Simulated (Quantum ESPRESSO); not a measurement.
**HfPbS3 (invented, perovskite type): band edges, effective masses and transport**

Wanted: the gap, valleys, effective masses and constant-relaxation-time transport of HfPbS3 (invented, perovskite type).

Program: Quantum ESPRESSO 7.5. Level of theory: DFT PBE, scalar-relativistic, plane waves, SG15 norm-conserving pseudopotentials. Results are calculated unless marked as measured.

### 1. Set-up

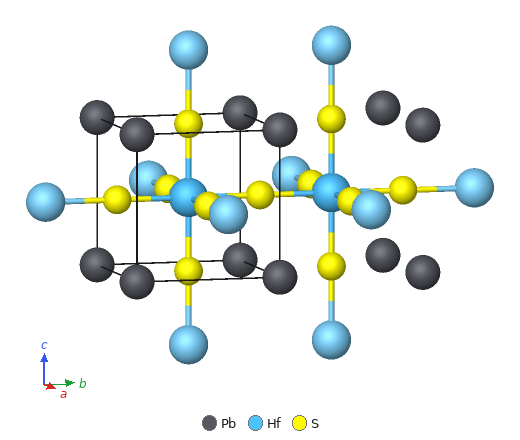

The starting structure, seen slightly off an axis (lead dark grey, hafnium blue, sulfur yellow). 1×2×1 cells are drawn. Some periodic images of atoms are drawn too.

### 2. A first look on a coarse mesh

A coarse mesh with broad smearing shows cheaply whether there is a gap and how far the cell is from rest. The later settings follow from it.

Contents of probe.in:

```
&control
   calculation = 'scf'
   prefix = 'x'
   outdir = './tmp'
   pseudo_dir = './pseudo'
   tprnfor = .true.
   tstress = .true.
   verbosity = 'high'
/
&system
   ibrav = 0
   nat = 5
   ntyp = 3
   ecutwfc = 60.0
   occupations = 'smearing'
   smearing = 'gaussian'
   degauss = 0.01
/
&electrons
   conv_thr = 1.0d-07
   mixing_beta = 0.7
   electron_maxstep = 100
/
ATOMIC_SPECIES
 Pb    207.2000  Pb.upf
 Hf    178.4900  Hf.upf
 S      32.0600  S.upf
CELL_PARAMETERS angstrom
     5.100000000    0.000000000    0.000000000
     0.000000000    5.100000000    0.000000000
     0.000000000    0.000000000    5.100000000
ATOMIC_POSITIONS crystal
 Pb     0.000000000   0.000000000   0.000000000
 Hf     0.500000000   0.500000000   0.500000000
 S      0.500000000   0.500000000   0.000000000
 S      0.500000000   0.000000000   0.500000000
 S      0.000000000   0.500000000   0.500000000
K_POINTS automatic
 4 4 4 0 0 0
```

The run is started by

```console
$ OMP_NUM_THREADS=1 mpirun -n 4 pw.x -nk 4 -in probe.in > probe.out
```

The log of the run:

```text
Program PWSCF v.7.5

     This program is part of the open-source Quantum ESPRESSO suite
     for quantum simulation of materials; please cite
         "P. Giannozzi et al., J. Phys.:Condens. Matter 21 395502 (2009);
         "P. Giannozzi et al., J. Phys.:Condens. Matter 29 465901 (2017);
         "P. Giannozzi et al., J. Chem. Phys. 152 154105 (2020);
     in publications or presentations arising from this work. More details at

     Message from routine setup:
     using ibrav=0 with symmetry is DISCOURAGED, use correct ibrav instead

     G-vector sticks info
     --------------------
     sticks:   dense  smooth     PW     G-vecs:    dense   smooth      PW
     Sum        1765    1765    509                56115    56115    8709

     Using Slab Decomposition

     bravais-lattice index     =            0
     lattice parameter (alat)  =       9.6376  a.u.
     unit-cell volume          =     895.1733 (a.u.)^3
     number of atoms/cell      =            5
     number of atomic types    =            3
     number of electrons       =        58.00
     number of Kohn-Sham states=           35
     kinetic-energy cutoff     =      60.0000  Ry
     charge density cutoff     =     240.0000  Ry
     scf convergence threshold =      1.0E-07
     mixing beta               =       0.7000
     number of iterations used =            8  plain     mixing
     Exchange-correlation= PBE
                           (   1   4   3   4   0   0   0)

     celldm(1)=   9.637603  celldm(2)=   0.000000  celldm(3)=   0.000000
     celldm(4)=   0.000000  celldm(5)=   0.000000  celldm(6)=   0.000000

     crystal axes: (cart. coord. in units of alat)
               a(1) = (   1.000000   0.000000   0.000000 )
               a(2) = (   0.000000   1.000000   0.000000 )
               a(3) = (   0.000000   0.000000   1.000000 )

     reciprocal axes: (cart. coord. in units 2 pi/alat)
               b(1) = (  1.000000  0.000000  0.000000 )
               b(2) = (  0.000000  1.000000  0.000000 )
               b(3) = (  0.000000  0.000000  1.000000 )

     PseudoPot. # 1 for Pb read from file:
     ./pseudo/Pb.upf
     Pseudo is Norm-conserving, Zval = 14.0
     Using radial grid of  602 points,  8 beta functions with:
                l(1) =   0
                l(2) =   0
                l(3) =   1
                l(4) =   1
                l(5) =   2
                l(6) =   2
                l(7) =   3
                l(8) =   3

     PseudoPot. # 2 for Hf read from file:
     ./pseudo/Hf.upf
     Pseudo is Norm-conserving, Zval = 26.0
     Using radial grid of  602 points,  8 beta functions with:
                l(1) =   0
                l(2) =   0
                l(3) =   1
                l(4) =   1
                l(5) =   2
                l(6) =   2
                l(7) =   3
                l(8) =   3

     PseudoPot. # 3 for S  read from file:
     ./pseudo/S.upf
     Pseudo is Norm-conserving, Zval =  6.0
     Using radial grid of  602 points,  4 beta functions with:
                l(1) =   0
                l(2) =   0
                l(3) =   1
                l(4) =   1

     atomic species   valence    mass     pseudopotential
     Pb               14.00   207.20000     Pb( 1.00)
     Hf               26.00   178.49000     Hf( 1.00)
     S                 6.00    32.06000     S ( 1.00)

     48 Sym. Ops., with inversion, found

                                    s                        frac. trans.

      isym =  1     identity

 cryst.   s( 1) = (     1          0          0      )
                  (     0          1          0      )
                  (     0          0          1      )

 cart.    s( 1) = (  1.0000000  0.0000000  0.0000000 )
                  (  0.0000000  1.0000000  0.0000000 )
                  (  0.0000000  0.0000000  1.0000000 )

      isym =  2     180 deg rotation - cart. axis [0,0,1]

 cryst.   s( 2) = (    -1          0          0      )
                  (     0         -1          0      )
                  (     0          0          1      )

 cart.    s( 2) = ( -1.0000000  0.0000000  0.0000000 )
                  (  0.0000000 -1.0000000  0.0000000 )
                  (  0.0000000  0.0000000  1.0000000 )

      isym =  3     180 deg rotation - cart. axis [0,1,0]

 cryst.   s( 3) = (    -1          0          0      )
                  (     0          1          0      )
                  (     0          0         -1      )

 cart.    s( 3) = ( -1.0000000  0.0000000  0.0000000 )
                  (  0.0000000  1.0000000  0.0000000 )
                  (  0.0000000  0.0000000 -1.0000000 )

      isym =  4     180 deg rotation - cart. axis [1,0,0]

 cryst.   s( 4) = (     1          0          0      )
                  (     0         -1          0      )
                  (     0          0         -1      )

 cart.    s( 4) = (  1.0000000  0.0000000  0.0000000 )
                  (  0.0000000 -1.0000000  0.0000000 )
                  (  0.0000000  0.0000000 -1.0000000 )

      isym =  5     180 deg rotation - cart. axis [1,1,0]

 cryst.   s( 5) = (     0          1          0      )
[...]
cart.    s( 5) = (  0.0000000  1.0000000  0.0000000 )
[...]
isym =  6     180 deg rotation - cart. axis [1,-1,0]

 cryst.   s( 6) = (     0         -1          0      )
[...]
cart.    s( 6) = (  0.0000000 -1.0000000  0.0000000 )
[...]
isym =  7      90 deg rotation - cart. axis [0,0,-1]

 cryst.   s( 7) = (     0         -1          0      )
[...]
cart.    s( 7) = (  0.0000000  1.0000000  0.0000000 )
[...]
isym =  8      90 deg rotation - cart. axis [0,0,1]

 cryst.   s( 8) = (     0          1          0      )
[...]
cart.    s( 8) = (  0.0000000 -1.0000000  0.0000000 )
[...]
isym =  9     180 deg rotation - cart. axis [1,0,1]

 cryst.   s( 9) = (     0          0          1      )
[...]
cart.    s( 9) = (  0.0000000  0.0000000  1.0000000 )
[...]
isym = 10     180 deg rotation - cart. axis [-1,0,1]

 cryst.   s(10) = (     0          0         -1      )
[...]
cart.    s(10) = (  0.0000000  0.0000000 -1.0000000 )
[...]
isym = 11      90 deg rotation - cart. axis [0,1,0]

 cryst.   s(11) = (     0          0         -1      )
[...]
cart.    s(11) = (  0.0000000  0.0000000  1.0000000 )
[...]
isym = 12      90 deg rotation - cart. axis [0,-1,0]

[...]
1.0000   1.0000   1.0000   1.0000   1.0000   1.0000   1.0000   1.0000
     1.0000   1.0000   1.0000   1.0000   1.0000   1.0000   1.0000   1.0000
     1.0000   1.0000   1.0000   1.0000   1.0000   1.0000   1.0000   1.0000
     1.0000   1.0000   1.0000   1.0000   1.0000   0.0000   0.0000   0.0000
     0.0000   0.0000   0.0000

          k = 0.0000 0.0000 0.2500 (  7024 PWs)   bands (ev):

   -54.0002 -22.5999 -22.5962 -22.5962  -9.1561  -9.1544  -9.1480  -9.1480
    -9.1472  -3.9533  -3.8964  -3.8456  -3.8452  -3.8452  -3.8192  -3.8192
    -3.7985  -2.8586  -2.8432   0.5212   4.9782   5.4014   5.4014   6.8712
     6.8712   7.1090   7.4019   7.8286   7.8286   9.5865  10.3918  10.6812
    10.6812  11.1982  11.1982

     occupation numbers
     1.0000   1.0000   1.0000   1.0000   1.0000   1.0000   1.0000   1.0000
     1.0000   1.0000   1.0000   1.0000   1.0000   1.0000   1.0000   1.0000
     1.0000   1.0000   1.0000   1.0000   1.0000   1.0000   1.0000   1.0000
     1.0000   1.0000   1.0000   1.0000   1.0000   0.0000   0.0000   0.0000
     0.0000   0.0000   0.0000

          k = 0.0000 0.0000-0.5000 (  6984 PWs)   bands (ev):

[...]
10.7151  11.7905  11.7911

     occupation numbers
[...]
0.0000   0.0000   0.0000

          k = 0.0000 0.2500 0.2500 (  7027 PWs)   bands (ev):

[...]
10.7934  11.1733  11.2394

     occupation numbers
[...]
0.0000   0.0000   0.0000

          k = 0.0000 0.2500-0.5000 (  7002 PWs)   bands (ev):

[...]
10.9301  11.7964  12.0069

     occupation numbers
[...]
0.0000   0.0000   0.0000

          k = 0.0000-0.5000-0.5000 (  7000 PWs)   bands (ev):

[...]
11.8097  11.8097  12.0491

     occupation numbers
[...]
0.0000   0.0000   0.0000

          k = 0.2500 0.2500 0.2500 (  7001 PWs)   bands (ev):

[...]
11.3546  11.7517  11.7517

     occupation numbers
[...]
0.0000   0.0000   0.0000

          k = 0.2500 0.2500-0.5000 (  7048 PWs)   bands (ev):

[...]
11.7789  12.2514  12.3168

     occupation numbers
[...]
0.0000   0.0000   0.0000

          k = 0.2500-0.5000-0.5000 (  7048 PWs)   bands (ev):

[...]
occupation numbers
[...]
k =-0.5000-0.5000-0.5000 (  7088 PWs)   bands (ev):

   -54.0003 -22.6031 -22.6031 -22.6031  -9.1518  -9.1518  -9.1518  -9.1491
    -9.1491  -3.8967  -3.8748  -3.8748  -3.8748  -3.8443  -3.8443  -3.8443
    -2.6983  -2.6983  -2.6983   0.4466   3.1055   4.5337   4.5337   4.5337
     5.0294   5.0294   8.6578   8.6578   8.6578  10.9475  10.9475  10.9475
[...]
occupation numbers
     1.0000   1.0000   1.0000   1.0000   1.0000   1.0000   1.0000   1.0000
     1.0000   1.0000   1.0000   1.0000   1.0000   1.0000   1.0000   1.0000
     1.0000   1.0000   1.0000   1.0000   1.0000   1.0000   1.0000   1.0000
     1.0000   1.0000   0.9999   0.9999   0.9999   0.0000   0.0000   0.0000
[...]
the Fermi energy is     9.0186 ev

!    total energy              =    -622.01010829 Ry
     estimated scf accuracy    <       0.00000002 Ry
     smearing contrib. (-TS)   =      -0.00000161 Ry
     internal energy E=F+TS    =    -622.01010667 Ry

     The total energy is F=E-TS. E is the sum of the following terms:
     one-electron contribution =    -372.68930944 Ry
     hartree contribution      =     218.30241005 Ry
     xc contribution           =     -65.70076228 Ry
     ewald contribution        =    -401.92244500 Ry

     convergence has been achieved in   9 iterations

     Forces acting on atoms (cartesian axes, Ry/au):

     atom    1 type  1   force =     0.00000000    0.00000000    0.00000000
     atom    2 type  2   force =     0.00000000    0.00000000    0.00000000
     atom    3 type  3   force =     0.00000000    0.00000000    0.00000000
     atom    4 type  3   force =     0.00000000    0.00000000    0.00000000
     atom    5 type  3   force =     0.00000000    0.00000000    0.00000000
     The non-local contrib.  to forces
     atom    1 type  1   force =     0.00000000    0.00000000    0.00000000
     atom    2 type  2   force =     0.00000000    0.00000000    0.00000000
     atom    3 type  3   force =     0.00000000    0.00000000    0.00000000
     atom    4 type  3   force =     0.00000000    0.00000000    0.00000000
     atom    5 type  3   force =     0.00000000    0.00000000    0.00000000
     The ionic contribution  to forces
     atom    1 type  1   force =    -0.00000000   -0.00000000   -0.00000000
     atom    2 type  2   force =     0.00000000    0.00000000    0.00000000
     atom    3 type  3   force =     0.00000000    0.00000000   -0.00000000
     atom    4 type  3   force =     0.00000000   -0.00000000    0.00000000
     atom    5 type  3   force =    -0.00000000    0.00000000    0.00000000
     The local contribution  to forces
     atom    1 type  1   force =     0.00000000    0.00000000    0.00000000
[...]
The core correction contribution to forces
[...]
The Hubbard contrib.    to forces
[...]
atom    3 type  3   force =     0.00000000    0.00000000    0.00000000
     atom    4 type  3   force =     0.00000000    0.00000000    0.00000000
     atom    5 type  3   force =     0.00000000    0.00000000    0.00000000
     The SCF correction term to forces
     atom    1 type  1   force =    -0.00000000    0.00000000   -0.00000000
     atom    2 type  2   force =    -0.00000000   -0.00000000    0.00000000
     atom    3 type  3   force =    -0.00000000   -0.00000000   -0.00000000
     atom    4 type  3   force =    -0.00000000    0.00000000   -0.00000000
     atom    5 type  3   force =     0.00000000    0.00000000    0.00000000

     Total force =     0.000000     Total SCF correction =     0.000000

     Computing stress (Cartesian axis) and pressure

          total   stress  (Ry/bohr**3)                   (kbar)     P=      -50.85
  -0.00034568   0.00000000   0.00000000          -50.85        0.00        0.00
   0.00000000  -0.00034568   0.00000000            0.00      -50.85        0.00
   0.00000000   0.00000000  -0.00034568            0.00        0.00      -50.85

     kinetic stress (kbar)  29352.75      0.00      0.00
[...]
local   stress (kbar)  -6169.03     -0.00     -0.00
[...]
nonloc. stress (kbar)  -9775.28      0.00      0.00
[...]
hartree stress (kbar)  11957.98     -0.00      0.00
[...]
exc-cor stress (kbar)  -3401.11     -0.00      0.00
[...]
corecor stress (kbar)      0.00      0.00      0.00
[...]
ewald   stress (kbar) -22016.16      0.00      0.00
[...]
hubbard stress (kbar)      0.00      0.00      0.00
[...]
DFT-D   stress (kbar)      0.00      0.00      0.00
[...]
XDM     stress (kbar)      0.00      0.00      0.00
[...]
dft-nl  stress (kbar)      0.00      0.00      0.00
                                0.00      0.00      0.00
                                0.00      0.00      0.00

     TS-vdW  stress (kbar)      0.00      0.00      0.00
                                0.00      0.00      0.00
                                0.00      0.00      0.00

     MDB     stress (kbar)      0.00      0.00      0.00
                                0.00      0.00      0.00
                                0.00      0.00      0.00

     3D-RISM stress (kbar)      0.00      0.00      0.00
                                0.00      0.00      0.00
                                0.00      0.00      0.00

     Writing all to output data dir ./tmp/x.save/ :
     XML data file, charge density, pseudopotentials, collected wavefunctions

   JOB DONE.
```

The job ended after 15 s (4 MPI ranks of Intel Xeon Platinum 8259CL at 2.50GHz (Skylake/Cascade Lake), shared host; peak memory 0.12 GiB).

A gap read on the k-mesh alone can miss the band edges.

Numbers from this step:

| Item | Value |
| --- | --- |
| free energy | -8462.8787 eV |
| energy per atom | -1692.5757 eV |
| volume per atom | 26.53 Å³ |
| pressure | -5.085 GPa |
| gap on the ground-state mesh | 0.6936 eV |

The cell starts stretched (-5.1 GPa), and the mesh shows a gap of 0.69 eV.

[end of part 1 of 7]

[Launcher and loader lines and one remark on files are left out of these logs.]

[Logs are printed without paths, hosts, clocks, repeated set-up lines and the standing remarks that a program may print on its own settings, such as how far it seeks lower states.]

[Hosts, paths, dates, database ids (printed as entryN), source tags and the programs' standing remarks are cut or masked in the printed files.]
